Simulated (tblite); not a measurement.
## Geometry relaxation of GeSiH$_{3}$Cl$_{2}$F

- system: GeSiH$_{3}$Cl$_{2}$F, SMILES [F][Ge]([SiH3])([Cl])[Cl]
- method: GFN2-xTB geometry optimisation, gas phase (tblite 0.8.0)

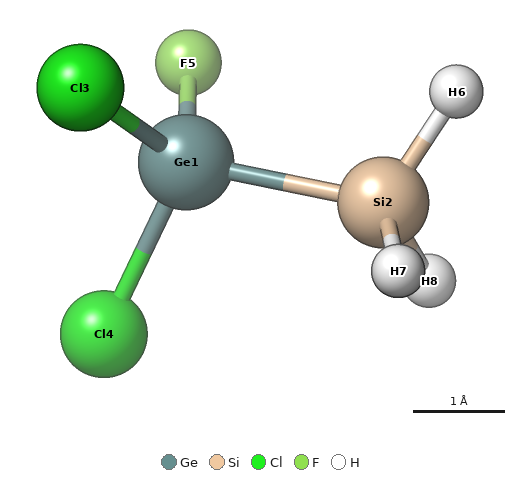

**Figure 1.** The structure as given in the input (ball-and-stick view, seen at a tilt; atoms are numbered from 1 in the order of the input). Sticks mark near contacts.

## Input
```
{"job": {"kind": "relax", "xc": "GFN2-xTB", "basis": "xTB"}, "charge": 0, "multiplicity": 1}
Ge     1.054262    -0.166323    -0.166946
Si    -1.188605     0.055399     0.181979
Cl     2.185238    -0.678730     1.583865
Cl     1.773595     1.761400    -0.874088
F      1.260659    -1.390345    -1.464125
H     -1.854512    -1.237737     0.401869
H     -1.531364     0.901896     1.335092
H     -1.707624     0.738765    -1.028908
```

The first line tells a small driver script what to run in tblite; the rest is the geometry in Å.

Hardware: 1 CPU thread, shared host.

Command:
```bash
OMP_NUM_THREADS=1 python <driver script> task.json out
```

## Log
```
step      E/eV     max force
  0    -521.93800    1.993
  1    -522.00002    1.166
  2    -522.05089    0.508
  3    -522.07230    0.535
  4    -522.10748    0.481
  5    -522.12770    0.461
  6    -522.14171    0.440
  7    -522.15413    0.324
  8    -522.16424    0.352
  9    -522.17454    0.390
 10    -522.18327    0.335
 11    -522.18818    0.211
 12    -522.19082    0.156
 13    -522.19328    0.153
 14    -522.19523    0.148
 15    -522.19666    0.155
 16    -522.19807    0.140
 17    -522.19943    0.131
 18    -522.20023    0.069
 19    -522.20058    0.050
 20    -522.20082    0.055
 21    -522.20127    0.086
 22    -522.20217    0.141
 23    -522.20377    0.177
 24    -522.20563    0.144
 25    -522.20675    0.095
 26    -522.20718    0.054
 27    -522.20739    0.038
 28    -522.20757    0.043
 29    -522.20782    0.060
 30    -522.20814    0.072
 31    -522.20849    0.064
 32    -522.20878    0.040
 33    -522.20889    0.021
 34    -522.20892    0.011
 35    -522.20893    0.010
 36    -522.20894    0.012
 37    -522.20895    0.015
 38    -522.20897    0.013
 39    -522.20898    0.007
```

## Trajectory as extended XYZ (Å, eV, eV/Å), 13 of the 40 frames kept, from step=0 to step=39
```
8
Properties=species:S:1:pos:R:3:forces:R:3 step=0 energy=-521.93800
Ge    1.0543   -0.1663   -0.1669    0.7300   0.5390   0.3020
Si   -1.1886    0.0554    0.1820   -1.9810   0.2200  -0.0400
Cl    2.1852   -0.6787    1.5839    0.2210  -0.1140  -0.2190
Cl    1.7736    1.7614   -0.8741    0.2020  -0.3460  -0.0430
F     1.2607   -1.3903   -1.4641    0.3100  -0.0920  -0.0870
H    -1.8545   -1.2377    0.4019    0.1590   0.0970  -0.0920
H    -1.5314    0.9019    1.3351    0.2600  -0.0790  -0.1000
H    -1.7076    0.7388   -1.0289    0.0990  -0.2250   0.2790
8
Properties=species:S:1:pos:R:3:forces:R:3 step=3 energy=-522.07230
Ge    1.0685   -0.1303   -0.1432   -0.5120   0.0610   0.1420
Si   -1.2880    0.0654    0.1792    0.0950  -0.0440   0.0660
Cl    2.2085   -0.6892    1.5709    0.2870  -0.1040  -0.0720
Cl    1.7956    1.7414   -0.8807    0.3190  -0.0250  -0.1240
F     1.2868   -1.3938   -1.4673    0.2350   0.1280   0.1300
H    -1.8518   -1.2443    0.3967   -0.1600  -0.3100  -0.0080
H    -1.5169    0.9039    1.3381    0.0050   0.1510   0.2030
H    -1.7111    0.7313   -1.0249   -0.2690   0.1430  -0.3360
8
Properties=species:S:1:pos:R:3:forces:R:3 step=6 energy=-522.14171
Ge    1.0207   -0.0949   -0.1049    0.0240  -0.1810  -0.0840
Si   -1.3708    0.0703    0.1832    0.2220  -0.0140  -0.0530
Cl    2.2675   -0.7119    1.5436    0.0130   0.0130  -0.1870
Cl    1.8611    1.7167   -0.9035    0.1260  -0.1020  -0.0110
F     1.3417   -1.3720   -1.4443    0.0050   0.2980   0.3230
H    -1.8710   -1.2869    0.3896   -0.0840   0.0960  -0.0370
H    -1.5048    0.9234    1.3647   -0.1150  -0.0420  -0.0530
H    -1.7528    0.7397   -1.0597   -0.1900  -0.0670   0.1000
8
Properties=species:S:1:pos:R:3:forces:R:3 step=10 energy=-522.18327
Ge    1.0095   -0.0982   -0.0975    0.1110   0.2930   0.1180
Si   -1.3683    0.0692    0.1768   -0.0240   0.0030   0.0310
Cl    2.2990   -0.7221    1.4910    0.0290  -0.0430   0.0040
Cl    1.9177    1.6777   -0.9151    0.0230  -0.0750   0.0090
F     1.3713   -1.3078   -1.3731    0.0300  -0.1550  -0.1320
H    -1.8976   -1.2819    0.3773   -0.0100   0.1210  -0.0300
H    -1.5248    0.9199    1.3615   -0.0750  -0.0790  -0.0990
H    -1.8151    0.7275   -1.0521   -0.0840  -0.0650   0.0990
8
Properties=species:S:1:pos:R:3:forces:R:3 step=13 energy=-522.19328
Ge    1.0176   -0.0709   -0.0838   -0.0040  -0.0320  -0.0150
Si   -1.3739    0.0698    0.1767    0.1120  -0.0040  -0.0240
Cl    2.3133   -0.7306    1.4776    0.0430  -0.0320   0.0730
Cl    1.9396    1.6612   -0.9193    0.0950   0.1080  -0.0510
F     1.3830   -1.3046   -1.3655   -0.0450  -0.0330  -0.0190
H    -1.9067   -1.2713    0.3707   -0.0320  -0.0470   0.0000
H    -1.5386    0.9130    1.3536   -0.0880   0.0340   0.0590
H    -1.8427    0.7177   -1.0412   -0.0820   0.0050  -0.0230
8
Properties=species:S:1:pos:R:3:forces:R:3 step=16 energy=-522.19807
Ge    1.0275   -0.0609   -0.0806    0.1130  -0.0590  -0.0600
Si   -1.3589    0.0694    0.1747   -0.1340   0.0220   0.0180
Cl    2.3237   -0.7382    1.4804   -0.0040   0.0040   0.0200
Cl    1.9620    1.6667   -0.9270    0.0570   0.0390  -0.0120
F     1.3798   -1.3078   -1.3641   -0.0630   0.0260   0.0320
H    -1.9144   -1.2672    0.3669    0.0470  -0.0050  -0.0060
H    -1.5600    0.9108    1.3533   -0.0210  -0.0120  -0.0060
H    -1.8681    0.7115   -1.0349    0.0050  -0.0150   0.0130
8
Properties=species:S:1:pos:R:3:forces:R:3 step=20 energy=-522.20082
Ge    1.0410   -0.0571   -0.0835   -0.0460   0.0310   0.0030
Si   -1.3691    0.0719    0.1764    0.0370  -0.0030  -0.0070
Cl    2.3317   -0.7429    1.4843   -0.0170   0.0180  -0.0150
Cl    1.9861    1.6731   -0.9334    0.0300  -0.0280   0.0150
F     1.3713   -1.3080   -1.3610   -0.0360  -0.0010  -0.0040
H    -1.9117   -1.2696    0.3639    0.0410  -0.0210   0.0020
H    -1.5745    0.9096    1.3550   -0.0160   0.0030   0.0140
H    -1.8831    0.7072   -1.0330    0.0060   0.0020  -0.0080
8
Properties=species:S:1:pos:R:3:forces:R:3 step=23 energy=-522.20377
Ge    1.0407   -0.0357   -0.0881   -0.0960  -0.0590   0.0680
Si   -1.3781    0.0753    0.1813    0.1350  -0.0120  -0.1130
Cl    2.3292   -0.7371    1.4798   -0.0350   0.0160  -0.0210
Cl    2.0293    1.6626   -0.9306    0.0470   0.0380  -0.0350
F     1.3389   -1.3075   -1.3588   -0.0330   0.0260   0.0040
H    -1.8799   -1.2814    0.3611    0.0070  -0.0350   0.0090
H    -1.5964    0.9055    1.3587   -0.0260   0.0370   0.0600
H    -1.8921    0.7025   -1.0347    0.0020  -0.0100   0.0270
8
Properties=species:S:1:pos:R:3:forces:R:3 step=26 energy=-522.20718
Ge    1.0363   -0.0159   -0.0915    0.0030  -0.0080   0.0530
Si   -1.3683    0.0778    0.1808   -0.0080   0.0000  -0.0060
Cl    2.3166   -0.7261    1.4732   -0.0210  -0.0190   0.0140
Cl    2.0844    1.6526   -0.9282    0.0040   0.0170  -0.0460
F     1.2882   -1.3038   -1.3553   -0.0150   0.0290  -0.0030
H    -1.8356   -1.2938    0.3584    0.0080   0.0020   0.0020
H    -1.6287    0.8990    1.3629    0.0230  -0.0180  -0.0240
H    -1.9013    0.6946   -1.0314    0.0060  -0.0040   0.0090
8
Properties=species:S:1:pos:R:3:forces:R:3 step=29 energy=-522.20782
Ge    1.0364   -0.0167   -0.0849    0.0220   0.0480  -0.0290
Si   -1.3667    0.0770    0.1791   -0.0030  -0.0160   0.0110
Cl    2.3129   -0.7288    1.4761    0.0040  -0.0260   0.0330
Cl    2.0838    1.6548   -0.9345   -0.0240  -0.0330  -0.0070
F     1.2850   -1.2996   -1.3560   -0.0140   0.0270   0.0110
H    -1.8342   -1.2937    0.3589    0.0050  -0.0090   0.0000
H    -1.6256    0.8970    1.3605    0.0130   0.0000   0.0030
H    -1.9000    0.6943   -1.0304   -0.0030   0.0080  -0.0220
8
Properties=species:S:1:pos:R:3:forces:R:3 step=32 energy=-522.20878
Ge    1.0381    0.0006   -0.0780   -0.0050   0.0130  -0.0330
Si   -1.3676    0.0750    0.1781    0.0330   0.0020  -0.0210
Cl    2.3047   -0.7347    1.4832    0.0050  -0.0100   0.0160
Cl    2.1035    1.6471   -0.9471   -0.0110  -0.0140   0.0030
F     1.2589   -1.2846   -1.3527   -0.0020   0.0140   0.0120
H    -1.8133   -1.3020    0.3582   -0.0110  -0.0180  -0.0030
H    -1.6296    0.8913    1.3590   -0.0080   0.0200   0.0330
H    -1.9030    0.6917   -1.0320    0.0000  -0.0070  -0.0060
8
Properties=species:S:1:pos:R:3:forces:R:3 step=36 energy=-522.20894
Ge    1.0384    0.0012   -0.0791    0.0020   0.0020   0.0020
Si   -1.3649    0.0749    0.1776   -0.0060   0.0000   0.0110
Cl    2.3038   -0.7364    1.4852   -0.0050   0.0000  -0.0020
Cl    2.1008    1.6465   -0.9485    0.0010   0.0000  -0.0030
F     1.2588   -1.2823   -1.3520    0.0020   0.0000  -0.0020
H    -1.8145   -1.3023    0.3577    0.0010   0.0060  -0.0060
H    -1.6286    0.8919    1.3601    0.0010  -0.0010   0.0020
H    -1.9022    0.6909   -1.0324    0.0030  -0.0080  -0.0010
8
Properties=species:S:1:pos:R:3:forces:R:3 step=39 energy=-522.20898
Ge    1.0384    0.0023   -0.0790    0.0020   0.0030  -0.0020
Si   -1.3646    0.0758    0.1794   -0.0040  -0.0050   0.0030
Cl    2.3017   -0.7372    1.4857   -0.0020   0.0000   0.0000
Cl    2.1018    1.6463   -0.9503    0.0010  -0.0020   0.0010
F     1.2583   -1.2810   -1.3523    0.0010   0.0000  -0.0010
H    -1.8140   -1.3019    0.3557    0.0010   0.0040   0.0010
H    -1.6288    0.8923    1.3621    0.0000  -0.0010   0.0000
H    -1.9011    0.6877   -1.0327    0.0010   0.0010  -0.0010
```

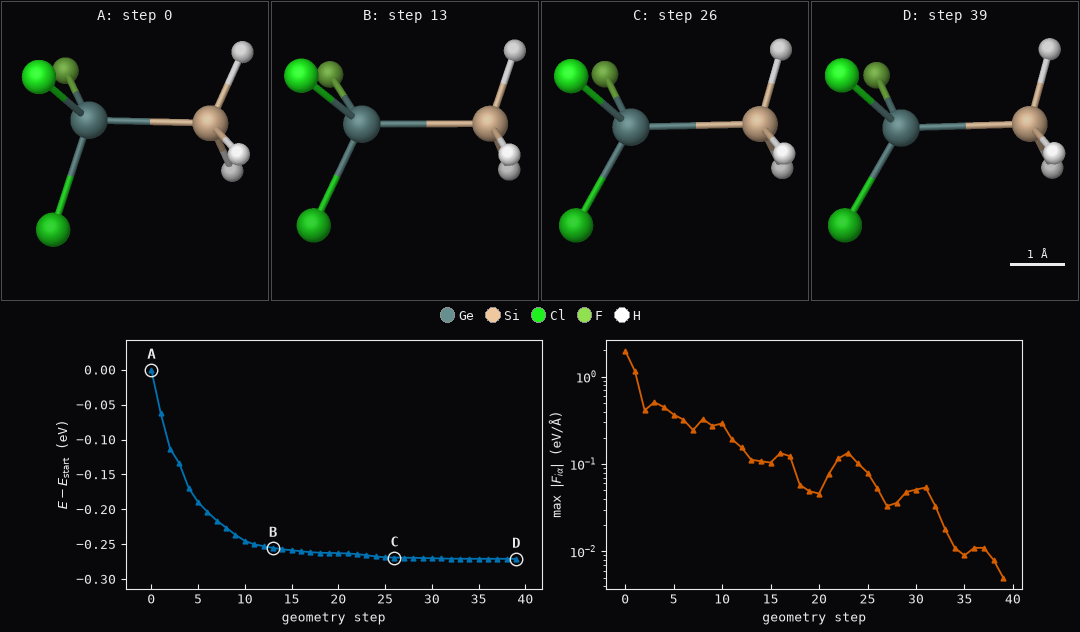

**Figure 2.** Frames of the relaxation (ball-and-stick view, seen at a tilt) above the curves, on which the letters mark them (steps are counted from 0).

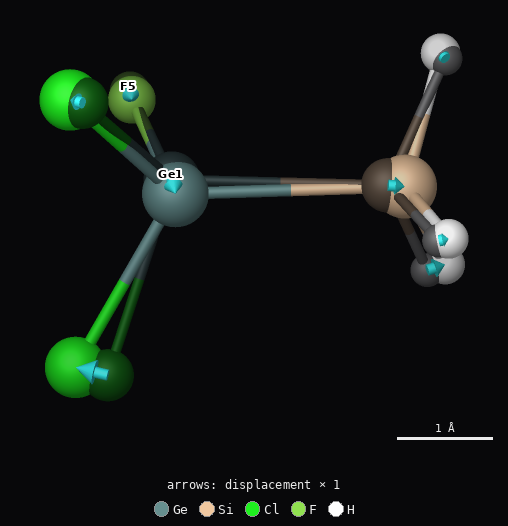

**Figure 3.** Start (faint) and end (solid) with the displacements as teal arrows, at true length (ball-and-stick view, seen at a tilt). The two geometries are laid on each other by the best rigid fit. The largest move after the best rigid fit is that of Cl4, 0.35 Å. Largest moves by element: Cl 0.35 Å, H 0.20 Å, Ge 0.19 Å, Si 0.18 Å, F 0.16 Å. Among the contacts that change: Ge1–Si2 2.281 → 2.418 Å, Ge1–Cl4 2.176 → 2.143 Å, Ge1–F5 1.795 → 1.821 Å, Si2–H8 1.484 → 1.460 Å. Among the angles that change: Si2–Ge1–Cl4 106.8° → 120.9°, Cl3–Ge1–F5 111.5° → 101.3°, Cl4–Ge1–F5 109.3° → 101.3°. After 39 geometry steps the energy has fallen by 0.271 eV. Largest force component: 2 eV/Å at the start, 0.005 eV/Å at the end. (Atoms are counted from 1 in the order of the input.)

## Results in brief

| quantity | value |
| --- | --- |
| outcome | converged |
| total energy | −522.2090 eV |
| wall time | 1.2 s |
| peak memory | 0.18 GiB |

Hardware: one thread of Arm Neoverse N1. The machine was shared with other jobs.
